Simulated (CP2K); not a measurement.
**CH6Sn (SMILES [CH3][SnH3]): PBE/DZVP-MOLOPT-SR-GTH (core potential)**

Aim: the energy change on altering one bond length of CH6Sn at PBE/DZVP-MOLOPT-SR-GTH (core potential), from 2 runs. 

The calculation is run with CP2K 2026.2.

1 further run of the same task is left out (set aside as unsound or not needed).

## Step 1: The molecule

CH6Sn has 8 atoms, charge 0, and is taken as a singlet. As SMILES, `[CH3][SnH3]`. The shape is that of a PBE0-D4/def2-TZVP optimisation.

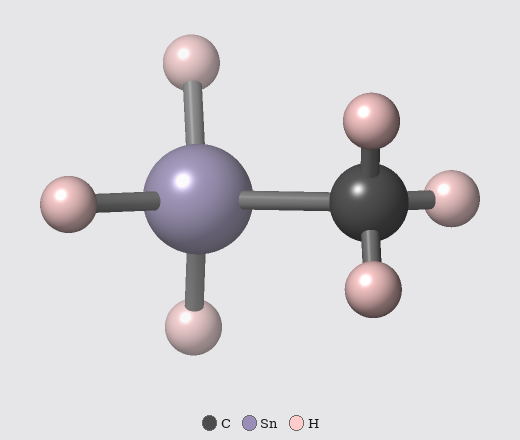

The structure, seen from a chosen angle (carbon dark grey, tin purple, hydrogen pink).

## Step 2: The energy at PBE/DZVP-MOLOPT-SR-GTH (core potential)

The input, mol.inp:

```
&GLOBAL
    PROJECT_NAME mol
    RUN_TYPE ENERGY
    PRINT_LEVEL MEDIUM
&END

&FORCE_EVAL
    METHOD QUICKSTEP
    &DFT
        BASIS_SET_FILE_NAME BASIS_MOLOPT
        POTENTIAL_FILE_NAME GTH_POTENTIALS
        CHARGE 0
        MULTIPLICITY 1
        &QS
            METHOD GPW
            EPS_DEFAULT 1.0E-10
        &END
        ! plane-wave cutoff in Ry
        &MGRID
            CUTOFF 400
            REL_CUTOFF 50
            NGRIDS 4
        &END
        &POISSON
            PERIODIC NONE
            POISSON_SOLVER MULTIPOLE
        &END
        &SCF
            SCF_GUESS ATOMIC
            EPS_SCF 1.0E-06
            MAX_SCF 100
            ADDED_MOS 10
            &DIAGONALIZATION
                ALGORITHM STANDARD
            &END
            &MIXING
                METHOD BROYDEN_MIXING
                ALPHA 0.3
                NBUFFER 8
            &END
        &END
        &XC
            &XC_FUNCTIONAL PBE
            &END
        &END
        ! extra output
        &PRINT
            &MOMENTS
                PERIODIC F
                REFERENCE COM
                MAX_MOMENT 1
            &END
            &MO ON
                ENERGIES T
                OCCUPATION_NUMBERS T
                NDIGITS 6
                &EACH
                    QS_SCF 0
                &END
                ADD_LAST NUMERIC
            &END
            &HIRSHFELD OFF
            &END
        &END
    &END
    &SUBSYS
        &CELL
            ABC [angstrom] 10.8 10 9.9
            PERIODIC NONE
        &END
        &COORD
            C      1.094500     0.367400    -0.110600
            Sn    -0.919400    -0.329100     0.082100
            H      1.300500     0.627700    -1.148800
            H      1.789300    -0.411200     0.204000
            H      1.244600     1.249200     0.512300
            H     -2.012000     0.886800    -0.417500
            H     -1.156700    -1.716400    -0.887800
            H     -1.248700    -0.731500     1.710400
        &END
        &TOPOLOGY
            &CENTER_COORDINATES
            &END
        &END
        &KIND C
            BASIS_SET DZVP-MOLOPT-SR-GTH-q4
            POTENTIAL GTH-PBE-q4
        &END
        &KIND Sn
            BASIS_SET DZVP-MOLOPT-SR-GTH-q4
            POTENTIAL GTH-PBE-q4
        &END
        &KIND H
            BASIS_SET DZVP-MOLOPT-SR-GTH-q1
            POTENTIAL GTH-PBE-q1
        &END
    &END
&END
```

Command:

```
$ OMP_NUM_THREADS=1 cp2k.psmp -i mol.inp > mol.out 2>&1
```

The log of the run (excerpt; [...] marks lines left out):

```text
CP2K| version string:                                       CP2K version 2026.2
[...]
 GLOBAL| Method name                                                        CP2K
[...]
 GLOBAL| Run type                                                         ENERGY
[...]
 DFT| Spin restricted Kohn-Sham (RKS) calculation                            RKS
 DFT| Multiplicity                                                             1
[...]
 DFT| Charge                                                                   0
[...]
 FUNCTIONAL| PBE:
 QS| Method:                                                                 GPW
[...]
 QS| Density cutoff [a.u.]:                                                200.0
[...]
 QS| Relative density cutoff [a.u.]:                                        25.0
[...]
                             - Atoms:                                          8
[...]
                             - Spherical basis functions:                     56
[...]
 Number of electrons:                                                         14
[...]
     1 NoMix/Diag. 0.30E+00    1.1     0.86344218       -11.7553553160 -1.18E+01
[...]
    16 Broy./Diag. 0.30E+00    1.3     0.00000074       -12.6570157263  1.24E-07
  *** SCF run converged in    16 steps ***
[...]
  Overlap energy of the core charge distribution:               0.00000244544773
  Self energy of the core charge distribution:                -29.25820980953867
  Core Hamiltonian energy:                                      8.72542782769488
  Hartree energy:                                              12.74314989522173
  Exchange-correlation energy:                                 -4.86738608514060
  Total energy:                                               -12.65701572631494
[...]
                     Mulliken Population Analysis
 #  Atom  Element  Kind  Atomic population                           Net charge
       1     C        1          4.427015                             -0.427015
       2     Sn       2          4.027079                             -0.027079
       3     H        3          0.925923                              0.074077
       4     H        3          0.925863                              0.074137
       5     H        3          0.925863                              0.074137
       6     H        3          0.922807                              0.077193
       7     H        3          0.922784                              0.077216
       8     H        3          0.922666                              0.077334
 # Total charge                             14.000000                 -0.000000
[...]
  Dipole moment [Debye]
    X=  0.5920449E+00 Y=  0.2032881E+00 Z= -0.5142032E-01  Total=      0.6280822
 ENERGY| Total FORCE_EVAL ( QS ) energy [hartree]            -12.657015726314940
[...]
```

Wall time 22 s (1 thread of Arm Neoverse V2, shared host); peak memory 1.5 GiB.

## Step 3: The distorted shape at the same level

The input, qs.inp:

```
&GLOBAL
 PROJECT_NAME qs
 RUN_TYPE ENERGY
 PRINT_LEVEL MEDIUM
&END GLOBAL

&FORCE_EVAL
 METHOD QS
 &DFT
  BASIS_SET_FILE_NAME BASIS_MOLOPT
  POTENTIAL_FILE_NAME GTH_POTENTIALS
  CHARGE 0
  MULTIPLICITY 1
  ! Quickstep
  &QS
   METHOD GPW
   EPS_DEFAULT 1.0E-10
  &END QS
  &MGRID
   CUTOFF 400
   REL_CUTOFF 50
   NGRIDS 4
  &END MGRID
  ! isolated system
  &POISSON
   PERIODIC NONE
   POISSON_SOLVER MULTIPOLE
  &END POISSON
  &SCF
   SCF_GUESS ATOMIC
   EPS_SCF 1.0E-06
   MAX_SCF 80
   ADDED_MOS 10
   &DIAGONALIZATION
    ALGORITHM STANDARD
   &END DIAGONALIZATION
   &MIXING
    METHOD PULAY_MIXING
    ALPHA 0.4
    NBUFFER 4
   &END MIXING
  &END SCF
  &XC
   &XC_FUNCTIONAL PBE
   &END XC_FUNCTIONAL
  &END XC
  ! extra output
  &PRINT
   &MOMENTS
    PERIODIC F
    REFERENCE COM
    MAX_MOMENT 1
   &END MOMENTS
   &MO ON
    ENERGIES T
    OCCUPATION_NUMBERS T
    NDIGITS 6
    &EACH
     QS_SCF 0
    &END EACH
    ADD_LAST NUMERIC
   &END MO
   &HIRSHFELD OFF
   &END HIRSHFELD
  &END PRINT
 &END DFT
 ! structure
 &SUBSYS
  ! vacuum box
  &CELL
   ABC [angstrom] 10.8 10 10
   PERIODIC NONE
  &END CELL
  &COORD
   SCALED T
   C    0.61165278   0.56010000   0.46864770
   Sn   0.42518056   0.49045000   0.48791770
   H    0.63358843   0.59003510   0.34925230
   H    0.67598611   0.48224000   0.50010770
   H    0.62555093   0.64828000   0.53093770
   H    0.32401389   0.61204000   0.43795770
   H    0.40320833   0.35172000   0.39092770
   H    0.39468981   0.45021000   0.65074770
  &END COORD
  &KIND C
   BASIS_SET DZVP-MOLOPT-SR-GTH-q4
   POTENTIAL GTH-PBE-q4
  &END KIND
  &KIND Sn
   BASIS_SET DZVP-MOLOPT-SR-GTH-q4
   POTENTIAL GTH-PBE-q4
  &END KIND
  &KIND H
   BASIS_SET DZVP-MOLOPT-SR-GTH-q1
   POTENTIAL GTH-PBE-q1
  &END KIND
 &END SUBSYS
&END FORCE_EVAL
```

Command:

```
$ OMP_NUM_THREADS=1 cp2k.psmp qs.inp > qs.out
```

The log of the run (excerpt; [...] marks lines left out):

```text
CP2K| version string:                                       CP2K version 2026.2
[...]
 GLOBAL| Method name                                                        CP2K
[...]
 GLOBAL| Run type                                                         ENERGY
[...]
 DFT| Spin restricted Kohn-Sham (RKS) calculation                            RKS
 DFT| Multiplicity                                                             1
[...]
 DFT| Charge                                                                   0
[...]
 FUNCTIONAL| PBE:
 QS| Method:                                                                 GPW
[...]
 QS| Density cutoff [a.u.]:                                                200.0
[...]
 QS| Relative density cutoff [a.u.]:                                        25.0
[...]
                             - Atoms:                                          8
[...]
                             - Spherical basis functions:                     56
[...]
 Number of electrons:                                                         14
[...]
     1 NoMix/Diag. 0.40E+00    1.2     0.84715339       -11.7232319569 -1.17E+01
[...]
    14 Pulay/Diag. 0.40E+00    1.3     0.00000034       -12.6453872142 -4.28E-06
  *** SCF run converged in    14 steps ***
[...]
  Overlap energy of the core charge distribution:               0.00000213508967
  Self energy of the core charge distribution:                -29.25820980953867
  Core Hamiltonian energy:                                      8.59396526904343
  Hartree energy:                                              12.84079036937533
  Exchange-correlation energy:                                 -4.82193517812234
  Total energy:                                               -12.64538721415258
[...]
  Dipole moment [Debye]
    X=  0.5879601E+00 Y=  0.2003708E+00 Z= -0.4419759E-01  Total=      0.6227350
 ENERGY| Total FORCE_EVAL ( QS ) energy [hartree]            -12.645387214152581
[...]
```

Wall time 20 s (1 thread of Arm Neoverse V2, shared host); peak memory 1.2 GiB.

## Step 4: Outcome

At PBE/DZVP-MOLOPT-SR-GTH (core potential):

| quantity | value |
| --- | --- |
| first shape: total energy | -12.65702 Eh |
| first shape: dipole moment | 0.63 D |
| first shape: HOMO energy | -7.11 eV |
| first shape: LUMO energy | 0.24 eV |
| first shape: HOMO–LUMO gap | 7.34 eV |
| distorted shape: total energy | -12.64539 Eh |
| distorted shape: dipole moment | 0.62 D |
| distorted shape: HOMO energy | -7.08 eV |
| distorted shape: LUMO energy | 0.19 eV |
| distorted shape: HOMO–LUMO gap | 7.26 eV |
| energy change with the C1–H3 bond stretched from 1.090 to 1.253 Å | 0.316 eV |

In words: With the C1–H3 bond stretched from 1.090 to 1.253 Å the energy rises by 0.32 eV (7.3 kcal/mol). The first shape isn't relaxed at this level, so the change isn't measured from a minimum.
